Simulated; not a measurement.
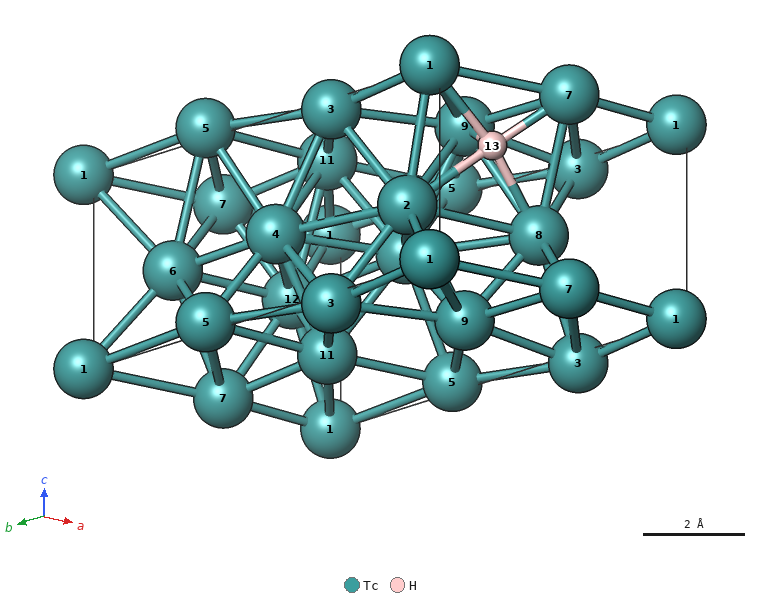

Fig. 1: The input geometry (ball-and-stick view of the cell of the calculation, seen at an oblique angle; atoms are numbered from 1 in the order of the input). An atom can appear more than once, as a periodic image.

**Molecular dynamics of Tc₁₂H (part 1 of 5)**

Tc₁₂H (defect cell, 13 atoms in the cell), computed with DFT PBE-D3(BJ), scalar-relativistic, plane waves, PAW, no spin polarisation.

It belongs to a series of runs on one base structure; here: dynamics from the last frame of the run before. Figures and captions count atoms from 1; the log counts them from 0 in places.

## The input
```yaml
accuracy: low
crystal:
  lattice:
    - [5.48, 0.0, 0.0]
    - [-4.11, 7.118729, 0.0]
    - [0.0, 0.0, 4.39496]
  atoms:
    - { symbol: Tc, position: [-0.0127937, 0.02056188, 0.00565946] }
    - { symbol: Tc, position: [0.17768674, 0.22086828, 0.45752964] }
    - { symbol: Tc, position: [0.04858756, 0.34827726, -0.01799139] }
    - { symbol: Tc, position: [0.14380772, 0.57688063, 0.49790308] }
    - { symbol: Tc, position: [-0.01761021, 0.66444007, 0.04386946] }
    - { symbol: Tc, position: [0.14123921, 0.87240738, 0.47637545] }
    - { symbol: Tc, position: [0.49405827, -0.02156101, -0.01420916] }
    - { symbol: Tc, position: [0.70678674, 0.21872448, 0.46122362] }
    - { symbol: Tc, position: [0.53892524, 0.31318509, 0.02474785] }
    - { symbol: Tc, position: [0.61446608, 0.5368959, 0.51652919] }
    - { symbol: Tc, position: [0.50636247, 0.68673559, 0.05067602] }
    - { symbol: Tc, position: [0.65218053, 0.89290996, 0.49807417] }
    - { symbol: H, position: [0.37479978, 0.11549061, 0.76399097] }
basis:
  ecutwfc: 600.0
kpoints:
  mp_grid: { grid: [4, 3, 4] }
hamiltonian:
  xc: pbe
  dispersion: d3bj
scf:
  occupations: { method: fermi_dirac, width: 0.15 }
  lower_state_search: "off"
md:
  timestep: 0.5
  n_steps: 280
  ensemble: nvt_nose_hoover
  temperature: 2100.0
  initial_velocities: maxwell_boltzmann
  seed: 44147
  nose_hoover: { tau: 100.0, chain_length: 1 }
```

Launch command:
```bash
dft run input.yaml --threads 4 --pin off --max-ram 10240MiB --backend cpu --events-out ev --progress --plain --runs-dir out
```

## Output
```
Warning: md: disabling space-group detection — thermal motion breaks the input geometry's symmetry, so no spatial operation reduces the k-mesh or symmetrises the density; time reversal is kept, so that k and −k are solved as one point where they differ and the mesh holds both, and exact exchange and, on two spinor components, a DFT+U term hold to it where the run has them: on two components no moment then forms, and a state that bears one, which a typed moment (crystal.atoms[].spin; refused beside efield: under a hybrid functional) reaches, can lie lower, under hf by electronvolts; crystal.symmetry.detect: false (a key that needs symmetry detection or time reversal refuses this as the deck is read) with time_reversal: false beside it drops time reversal too
band count auto-derived: 111 (N_el = 181.0; filled up to band 91; 109 by the electrons, moments and atoms)
Engine: dft, x86_64-unknown-linux-gnu
Pseudopotentials: kind: paw
Pseudopotential: Tc, paw, valence charge 15, recommended cutoff 500 eV (normal), Tc.paw
Pseudopotential: H, paw, valence charge 1, recommended cutoff 420 eV (normal), H.paw
Functional definition: PBE
  parameter kappa = 0.804
  parameter beta = 0.06672455060314922
  exchange = pbe_x(kappa = kappa, mu = beta*pi^2/3)
  correlation = pbe_c(beta = beta)
Crystal: 13 atoms, lattice volume = 171.450 Å³
Basis set: ecut = 600 eV, 5709 PW (Γ), exchange–correlation on 90×144×72 points (8 copies of the dense FFT grid, shifted against one another)
Bands: 111, of which v1, the nominal top of the filled ones, is band 91 counted from 1 (90 counted from 0)
Symmetry: 1 space group operations
k-points: 26 of 48 (time reversal used)
Non-local potential: Tc, projectors of the file, l = 0: 3, l = 1: 3, l = 2: 2, l = 3: 2
Non-local potential: H, projectors of the file, l = 0: 2, l = 1: 1
PAW form: soft (Blöchl's): semilocal exchange-correlation on the pseudo side does not see the compensation charge
PAW one-centre angular grid: Tc, 590 points (default); XC on 64 Gauss nodes
PAW one-centre angular grid: H, 110 points (default); XC on 64 Gauss nodes
Initial density: superposition of atomic densities (chi_scale 0.1, normalization cell, long waves kept (reshape's long-wave potential 0.03 eV rms))
Initial wavefunctions: pseudopotential atomic-orbital guess
Functional: x = pbe(κ = 0.804, μ = 0.2195149727645171), c = pbe(β = 0.06672455060314922)
SCF iter   1: F=—  HF=-64800.738123 eV  |F-HF|=—  |Δ(HF+E_count)|=         —  Δρ=6.26e-2  dr2=8.82e0  ethr=3.10e-3  ⟨swp⟩=5.0  Hψ=8873  notcnv=0
preconditioner: auto → Kerker (q_TF=auto, 2.753 Å⁻¹)  [metal: Δε(μ)=0.007 eV  Ē_g=5.050 eV  σ=0.150 eV  W_gap=0.01  n_scr=64 (ndim 8)  ℏωp=26.1 eV  f_vac=0.000  D(μ)=11.01/eV (n_scr^D=112)]
SCF iter   2: F=—  HF=-64798.987491 eV  |F-HF|=—  |Δ(HF+E_count)|=    1.75e0  Δρ=3.23e-2  dr2=2.59e0  ethr=3.10e-3  ⟨swp⟩=3.0  Hψ=4819  notcnv=0
SCF iter   3: F=—  HF=-64798.353279 eV  |F-HF|=—  |Δ(HF+E_count)|=   6.34e-1  Δρ=4.57e-3  dr2=5.16e-2  ethr=1.43e-3  ⟨swp⟩=2.1  Hψ=4526  notcnv=0
SCF iter   4: F=—  HF=-64798.343274 eV  |F-HF|=—  |Δ(HF+E_count)|=   1.00e-2  Δρ=7.15e-4  dr2=1.59e-3  ethr=2.85e-5  ⟨swp⟩=2.0  Hψ=4116  notcnv=0
SCF iter   5: F=—  HF=-64798.343004 eV  |F-HF|=—  |Δ(HF+E_count)|=   2.71e-4  Δρ=2.16e-4  dr2=9.36e-5  ethr=8.80e-7  ⟨swp⟩=2.0  Hψ=4034  notcnv=0
SCF iter   6: F=—  HF=-64798.343000 eV  |F-HF|=—  |Δ(HF+E_count)|=   3.94e-6  Δρ=4.16e-5  dr2=2.74e-6  ethr=5.17e-8  ⟨swp⟩=2.0  Hψ=3950  notcnv=0
SCF iter   7: F=—  HF=-64798.342871 eV  |F-HF|=—  |Δ(HF+E_count)|=   1.29e-4  Δρ=8.05e-6  dr2=1.23e-7  ethr=1.52e-9  ⟨swp⟩=2.0  Hψ=4024  notcnv=0
SCF iter   8: F=-64798.342871 eV  HF=-64798.342871 eV  |F-HF|=1.70e-9  |Δ(HF+E_count)|=   6.50e-9  Δρ=1.59e-6  dr2=4.29e-9  ethr=7.18e-12  ⟨swp⟩=4.2  Hψ=9150  notcnv=0
SCF 1 converged in 8 iterations: F = -64798.342871 eV  dr2 = 4.29e-9
  greatest PAW one-centre occupation: 0.990 electrons in one spin orbital (limit 2), on the Tc atom at site 11 (counted from 0), in its partial waves of l = 0
md step     0: t =     0.00 fs  T =  2100.0 K  F+E_penalty+E_count = -64798.34287084 eV  E_kin = 3.257352 eV  conserved = -64795.08551886 eV  (8 SCF iters)
Initial density: handed on by an earlier stage of this run
Initial wavefunctions: those handed on with the density
iter 1 solved again at ethr=1.49e-6 eV; its pass at ethr=3.10e-3 eV (dr2=2.70e-3 eV) is discarded
SCF iter   1: F=—  HF=-64798.366182 eV  |F-HF|=—  |Δ(HF+E_count)|=         —  Δρ=1.27e-3  dr2=3.00e-3  ethr=1.49e-6  ⟨swp⟩=2.1  Hψ=10797  notcnv=0
preconditioner: auto → Kerker (q_TF=auto, 2.753 Å⁻¹)  [metal: Δε(μ)=0.006 eV  Ē_g=4.826 eV  σ=0.150 eV  W_gap=0.01  n_scr=64 (ndim 8)  ℏωp=26.1 eV  f_vac=0.000  D(μ)=11.83/eV (n_scr^D=132)]
SCF iter   2: F=—  HF=-64798.365777 eV  |F-HF|=—  |Δ(HF+E_count)|=   4.06e-4  Δρ=7.50e-4  dr2=1.05e-3  ethr=1.49e-6  ⟨swp⟩=2.0  Hψ=2912  notcnv=0
SCF iter   3: F=—  HF=-64798.365525 eV  |F-HF|=—  |Δ(HF+E_count)|=   2.51e-4  Δρ=8.31e-5  dr2=1.31e-5  ethr=5.78e-7  ⟨swp⟩=2.0  Hψ=3922  notcnv=0
SCF iter   4: F=—  HF=-64798.365394 eV  |F-HF|=—  |Δ(HF+E_count)|=   1.31e-4  Δρ=1.74e-5  dr2=3.31e-7  ethr=7.25e-9  ⟨swp⟩=2.0  Hψ=4019  notcnv=0
SCF iter   5: F=—  HF=-64798.365394 eV  |F-HF|=—  |Δ(HF+E_count)|=   1.01e-8  Δρ=2.90e-6  dr2=1.51e-8  ethr=1.83e-10  ⟨swp⟩=2.7  Hψ=4154  notcnv=0
SCF iter   6: F=-64798.365394 eV  HF=-64798.365394 eV  |F-HF|=4.15e-10  |Δ(HF+E_count)|=   2.26e-9  Δρ=6.45e-7  dr2=8.21e-10  ethr=7.18e-12  ⟨swp⟩=4.0  Hψ=8820  notcnv=0
SCF 2 converged in 6 iterations: F = -64798.365394 eV  dr2 = 8.21e-10
md step     1: t =     0.50 fs  T =  2114.5 K  F+E_penalty+E_count = -64798.36539437 eV  E_kin = 3.279893 eV  conserved = -64795.08550159 eV  (6 SCF iters, 21 dispersion substeps)
[... from here on the SCF iterations and repeated set-up lines of each step are left out, up to the last step ...]
SCF 3 converged in 6 iterations: F = -64798.383956 eV  dr2 = 7.75e-10
md step     2: t =     1.00 fs  T =  2126.5 K  F+E_penalty+E_count = -64798.38395621 eV  E_kin = 3.298484 eV  conserved = -64795.08547097 eV  (6 SCF iters, 21 dispersion substeps)
md step     3: t =     1.50 fs  T =  2136.1 K  F+E_penalty+E_count = -64798.39886405 eV  E_kin = 3.313422 eV  conserved = -64795.08543751 eV  (6 SCF iters, 21 dispersion substeps)
md step     4: t =     2.00 fs  T =  2143.7 K  F+E_penalty+E_count = -64798.41049470 eV  E_kin = 3.325073 eV  conserved = -64795.08541056 eV  (6 SCF iters, 21 dispersion substeps)
md step     5: t =     2.50 fs  T =  2149.2 K  F+E_penalty+E_count = -64798.41916123 eV  E_kin = 3.333744 eV  conserved = -64795.08539712 eV  (3 SCF iters, 23 dispersion substeps)
md step     6: t =     3.00 fs  T =  2153.0 K  F+E_penalty+E_count = -64798.42501243 eV  E_kin = 3.339577 eV  conserved = -64795.08540117 eV  (3 SCF iters, 23 dispersion substeps)
md step     7: t =     3.50 fs  T =  2154.9 K  F+E_penalty+E_count = -64798.42797751 eV  E_kin = 3.342502 eV  conserved = -64795.08542315 eV  (3 SCF iters, 23 dispersion substeps)
md step     8: t =     4.00 fs  T =  2154.7 K  F+E_penalty+E_count = -64798.42776312 eV  E_kin = 3.342230 eV  conserved = -64795.08545961 eV  (3 SCF iters, 23 dispersion substeps)
md step     9: t =     4.50 fs  T =  2152.2 K  F+E_penalty+E_count = -64798.42390401 eV  E_kin = 3.338300 eV  conserved = -64795.08550380 eV  (3 SCF iters, 23 dispersion substeps)
md step    10: t =     5.00 fs  T =  2147.0 K  F+E_penalty+E_count = -64798.41586283 eV  E_kin = 3.330186 eV  conserved = -64795.08554620 eV  (6 SCF iters, 23 dispersion substeps)
md step    11: t =     5.50 fs  T =  2138.7 K  F+E_penalty+E_count = -64798.40316989 eV  E_kin = 3.317429 eV  conserved = -64795.08557544 eV  (3 SCF iters, 23 dispersion substeps)
md step    12: t =     6.00 fs  T =  2127.4 K  F+E_penalty+E_count = -64798.38558831 eV  E_kin = 3.299807 eV  conserved = -64795.08557982 eV  (3 SCF iters, 23 dispersion substeps)
md step    13: t =     6.50 fs  T =  2113.0 K  F+E_penalty+E_count = -64798.36328335 eV  E_kin = 3.277493 eV  conserved = -64795.08554904 eV  (3 SCF iters, 23 dispersion substeps)
md step    14: t =     7.00 fs  T =  2096.0 K  F+E_penalty+E_count = -64798.33696676 eV  E_kin = 3.251210 eV  conserved = -64795.08547655 eV  (3 SCF iters, 23 dispersion substeps)
md step    15: t =     7.50 fs  T =  2077.4 K  F+E_penalty+E_count = -64798.30797908 eV  E_kin = 3.222297 eV  conserved = -64795.08536253 eV  (3 SCF iters, 23 dispersion substeps)
md step    16: t =     8.00 fs  T =  2058.3 K  F+E_penalty+E_count = -64798.27826915 eV  E_kin = 3.192697 eV  conserved = -64795.08521618 eV  (3 SCF iters, 23 dispersion substeps)
md step    17: t =     8.50 fs  T =  2040.3 K  F+E_penalty+E_count = -64798.25023909 eV  E_kin = 3.164793 eV  conserved = -64795.08505631 eV  (3 SCF iters, 23 dispersion substeps)
md step    18: t =     9.00 fs  T =  2025.1 K  F+E_penalty+E_count = -64798.22644907 eV  E_kin = 3.141122 eV  conserved = -64795.08490920 eV  (3 SCF iters, 23 dispersion substeps)
md step    19: t =     9.50 fs  T =  2014.0 K  F+E_penalty+E_count = -64798.20921962 eV  E_kin = 3.123976 eV  conserved = -64795.08480285 eV  (3 SCF iters, 23 dispersion substeps)
md step    20: t =    10.00 fs  T =  2008.2 K  F+E_penalty+E_count = -64798.20021523 eV  E_kin = 3.114999 eV  conserved = -64795.08475888 eV  (6 SCF iters, 23 dispersion substeps)
md step    21: t =    10.50 fs  T =  2008.1 K  F+E_penalty+E_count = -64798.20011896 eV  E_kin = 3.114866 eV  conserved = -64795.08478639 eV  (3 SCF iters, 23 dispersion substeps)
md step    22: t =    11.00 fs  T =  2013.5 K  F+E_penalty+E_count = -64798.20849452 eV  E_kin = 3.123145 eV  conserved = -64795.08487922 eV  (3 SCF iters, 23 dispersion substeps)
md step    23: t =    11.50 fs  T =  2023.3 K  F+E_penalty+E_count = -64798.22387811 eV  E_kin = 3.138394 eV  conserved = -64795.08501784 eV  (3 SCF iters, 23 dispersion substeps)
md step    24: t =    12.00 fs  T =  2036.2 K  F+E_penalty+E_count = -64798.24406762 eV  E_kin = 3.158435 eV  conserved = -64795.08517570 eV  (3 SCF iters, 23 dispersion substeps)
md step    25: t =    12.50 fs  T =  2050.6 K  F+E_penalty+E_count = -64798.26651654 eV  E_kin = 3.180746 eV  conserved = -64795.08532723 eV  (3 SCF iters, 23 dispersion substeps)
md step    26: t =    13.00 fs  T =  2064.9 K  F+E_penalty+E_count = -64798.28872148 eV  E_kin = 3.202842 eV  conserved = -64795.08545413 eV  (3 SCF iters, 23 dispersion substeps)
md step    27: t =    13.50 fs  T =  2077.6 K  F+E_penalty+E_count = -64798.30851491 eV  E_kin = 3.222563 eV  conserved = -64795.08554736 eV  (3 SCF iters, 23 dispersion substeps)
md step    28: t =    14.00 fs  T =  2087.7 K  F+E_penalty+E_count = -64798.32422196 eV  E_kin = 3.238234 eV  conserved = -64795.08560611 eV  (3 SCF iters, 23 dispersion substeps)
md step    29: t =    14.50 fs  T =  2094.4 K  F+E_penalty+E_count = -64798.33468588 eV  E_kin = 3.248692 eV  conserved = -64795.08563583 eV  (3 SCF iters, 23 dispersion substeps)
md step    30: t =    15.00 fs  T =  2097.3 K  F+E_penalty+E_count = -64798.33919728 eV  E_kin = 3.253217 eV  conserved = -64795.08564630 eV  (6 SCF iters, 23 dispersion substeps)
md step    31: t =    15.50 fs  T =  2096.2 K  F+E_penalty+E_count = -64798.33737174 eV  E_kin = 3.251414 eV  conserved = -64795.08564807 eV  (4 SCF iters, 23 dispersion substeps)
md step    32: t =    16.00 fs  T =  2090.8 K  F+E_penalty+E_count = -64798.32901575 eV  E_kin = 3.243082 eV  conserved = -64795.08564963 eV  (3 SCF iters, 23 dispersion substeps)
md step    33: t =    16.50 fs  T =  2081.1 K  F+E_penalty+E_count = -64798.31401013 eV  E_kin = 3.228094 eV  conserved = -64795.08565712 eV  (3 SCF iters, 23 dispersion substeps)
md step    34: t =    17.00 fs  T =  2067.1 K  F+E_penalty+E_count = -64798.29222968 eV  E_kin = 3.206324 eV  conserved = -64795.08567320 eV  (3 SCF iters, 23 dispersion substeps)
md step    35: t =    17.50 fs  T =  2048.6 K  F+E_penalty+E_count = -64798.26351169 eV  E_kin = 3.177612 eV  conserved = -64795.08569634 eV  (3 SCF iters, 23 dispersion substeps)
md step    36: t =    18.00 fs  T =  2025.5 K  F+E_penalty+E_count = -64798.22768177 eV  E_kin = 3.141791 eV  conserved = -64795.08572033 eV  (3 SCF iters, 23 dispersion substeps)
md step    37: t =    18.50 fs  T =  1997.8 K  F+E_penalty+E_count = -64798.18464357 eV  E_kin = 3.098777 eV  conserved = -64795.08573424 eV  (3 SCF iters, 23 dispersion substeps)
md step    38: t =    19.00 fs  T =  1965.5 K  F+E_penalty+E_count = -64798.13453312 eV  E_kin = 3.048722 eV  conserved = -64795.08572346 eV  (3 SCF iters, 23 dispersion substeps)
md step    39: t =    19.50 fs  T =  1929.1 K  F+E_penalty+E_count = -64798.07792615 eV  E_kin = 2.992220 eV  conserved = -64795.08567171 eV  (3 SCF iters, 23 dispersion substeps)
md step    40: t =    20.00 fs  T =  1889.3 K  F+E_penalty+E_count = -64798.01606466 eV  E_kin = 2.930531 eV  conserved = -64795.08556441 eV  (6 SCF iters, 23 dispersion substeps)
md step    41: t =    20.50 fs  T =  1847.5 K  F+E_penalty+E_count = -64797.95104010 eV  E_kin = 2.865753 eV  conserved = -64795.08539549 eV  (3 SCF iters, 23 dispersion substeps)
md step    42: t =    21.00 fs  T =  1805.7 K  F+E_penalty+E_count = -64797.88584520 eV  E_kin = 2.800873 eV  conserved = -64795.08517394 eV  (3 SCF iters, 23 dispersion substeps)
md step    43: t =    21.50 fs  T =  1766.2 K  F+E_penalty+E_count = -64797.82420412 eV  E_kin = 2.739589 eV  conserved = -64795.08492731 eV  (3 SCF iters, 23 dispersion substeps)
md step    44: t =    22.00 fs  T =  1731.6 K  F+E_penalty+E_count = -64797.77013304 eV  E_kin = 2.685876 eV  conserved = -64795.08469923 eV  (3 SCF iters, 23 dispersion substeps)
md step    45: t =    22.50 fs  T =  1704.1 K  F+E_penalty+E_count = -64797.72727489 eV  E_kin = 2.643329 eV  conserved = -64795.08453879 eV  (3 SCF iters, 23 dispersion substeps)
md step    46: t =    23.00 fs  T =  1685.5 K  F+E_penalty+E_count = -64797.69816549 eV  E_kin = 2.614448 eV  conserved = -64795.08448445 eV  (3 SCF iters, 23 dispersion substeps)
md step    47: t =    23.50 fs  T =  1676.3 K  F+E_penalty+E_count = -64797.68366169 eV  E_kin = 2.600076 eV  conserved = -64795.08454967 eV  (2 SCF iters, 23 dispersion substeps)
md step    48: t =    24.00 fs  T =  1675.7 K  F+E_penalty+E_count = -64797.68274023 eV  E_kin = 2.599210 eV  conserved = -64795.08471770 eV  (3 SCF iters, 23 dispersion substeps)
md step    49: t =    24.50 fs  T =  1682.2 K  F+E_penalty+E_count = -64797.69274465 eV  E_kin = 2.609234 eV  conserved = -64795.08494811 eV  (3 SCF iters, 23 dispersion substeps)
md step    50: t =    25.00 fs  T =  1693.3 K  F+E_penalty+E_count = -64797.70998709 eV  E_kin = 2.626510 eV  conserved = -64795.08519175 eV  (6 SCF iters, 23 dispersion substeps)
md step    51: t =    25.50 fs  T =  1706.6 K  F+E_penalty+E_count = -64797.73049027 eV  E_kin = 2.647104 eV  conserved = -64795.08540630 eV  (3 SCF iters, 23 dispersion substeps)
md step    52: t =    26.00 fs  T =  1719.7 K  F+E_penalty+E_count = -64797.75063851 eV  E_kin = 2.667424 eV  conserved = -64795.08556589 eV  (3 SCF iters, 23 dispersion substeps)
md step    53: t =    26.50 fs  T =  1730.8 K  F+E_penalty+E_count = -64797.76758870 eV  E_kin = 2.684635 eV  conserved = -64795.08566435 eV  (3 SCF iters, 23 dispersion substeps)
md step    54: t =    27.00 fs  T =  1738.6 K  F+E_penalty+E_count = -64797.77940505 eV  E_kin = 2.696790 eV  conserved = -64795.08571033 eV  (3 SCF iters, 23 dispersion substeps)
md step    55: t =    27.50 fs  T =  1742.5 K  F+E_penalty+E_count = -64797.78497344 eV  E_kin = 2.702758 eV  conserved = -64795.08571956 eV  (3 SCF iters, 23 dispersion substeps)
md step    56: t =    28.00 fs  T =  1742.0 K  F+E_penalty+E_count = -64797.78378939 eV  E_kin = 2.702015 eV  conserved = -64795.08571036 eV  (3 SCF iters, 23 dispersion substeps)
md step    57: t =    28.50 fs  T =  1737.1 K  F+E_penalty+E_count = -64797.77571312 eV  E_kin = 2.694406 eV  conserved = -64795.08569808 eV  (3 SCF iters, 23 dispersion substeps)
md step    58: t =    29.00 fs  T =  1727.7 K  F+E_penalty+E_count = -64797.76075941 eV  E_kin = 2.679934 eV  conserved = -64795.08569219 eV  (3 SCF iters, 23 dispersion substeps)
md step    59: t =    29.50 fs  T =  1714.0 K  F+E_penalty+E_count = -64797.73896209 eV  E_kin = 2.658630 eV  conserved = -64795.08569549 eV  (3 SCF iters, 23 dispersion substeps)
md step    60: t =    30.00 fs  T =  1695.9 K  F+E_penalty+E_count = -64797.71033083 eV  E_kin = 2.630506 eV  conserved = -64795.08570453 eV  (6 SCF iters, 23 dispersion substeps)
md step    61: t =    30.50 fs  T =  1673.4 K  F+E_penalty+E_count = -64797.67490331 eV  E_kin = 2.595609 eV  conserved = -64795.08570926 eV  (3 SCF iters, 23 dispersion substeps)
md step    62: t =    31.00 fs  T =  1646.7 K  F+E_penalty+E_count = -64797.63288442 eV  E_kin = 2.554158 eV  conserved = -64795.08569484 eV  (3 SCF iters, 23 dispersion substeps)
```

The PBE-D3(BJ) dynamics run behind this (13 atoms in its input) took 28 min on 4 threads of Intel Xeon 6975P-C (Granite Rapids), with a peak memory of 2 GiB. The host was shared, and the program was a development build.
